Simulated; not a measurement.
The calculation's input:

```
crystal:
  periodic: [false, false, false]
  atoms:
    - { symbol: W, position_ang: [0.0, 0.0, 0.0] }
    - { symbol: F, position_ang: [0.0, 0.0, 1.85] }
    - { symbol: F, position_ang: [1.85, 0.0, 0.0] }
    - { symbol: F, position_ang: [0.0, 1.85, 0.0] }
    - { symbol: H, position_ang: [-1.72, 0.0, 0.0] }
    - { symbol: F, position_ang: [0.0, -1.85, 0.0] }
    - { symbol: H, position_ang: [0.0, 0.0, -1.72] }
basis:
  gaussian: { orbitals: def2-SVP }
hamiltonian:
  xc: b3lyp
  dispersion: d4
relax:
  f_tol: 0.02
  max_steps: 40
output:
  orbitals: {}
```

Run with:

```sh
dft run input.yaml --threads 2 --pin off --max-ram 3072MiB --backend cpu --events-out ev --progress --plain --runs-dir out
```

The fields are those of the run's last geometry, not of the input's.

Core potentials replace the inner electrons of W.

Theory: RKS B3LYP-D4/def2-SVP.

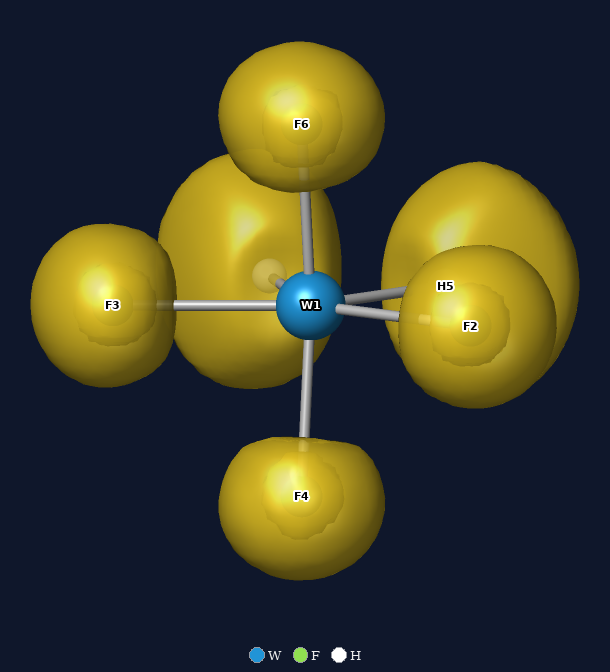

F₄H₂W. Isosurface of the ELF at 0.75 (yellow), seen at a tilt. Core shells and regions of very low density are left out.

> Describe the localisation domains.

The surface consists of two regions around hydrogen nuclei and four regions wrapped around F (the valence shell of each).

Values along some short contacts:
W–F (1.84 Å): the ELF peaks at about 0.85 in the valence shell of F, 0.5 Å from its nucleus, and drops to about 0.25 between the two atoms. W–H (1.68 Å): the ELF climbs to about 1 towards the hydrogen.

A run of the B3LYP-D4/def2-SVP relaxation behind this (7 atoms in its input) needed 61 s of wall time on 2 threads of Arm Neoverse N1, with a peak memory of 0.21 GiB. The host was shared with other jobs. The program was a development build.
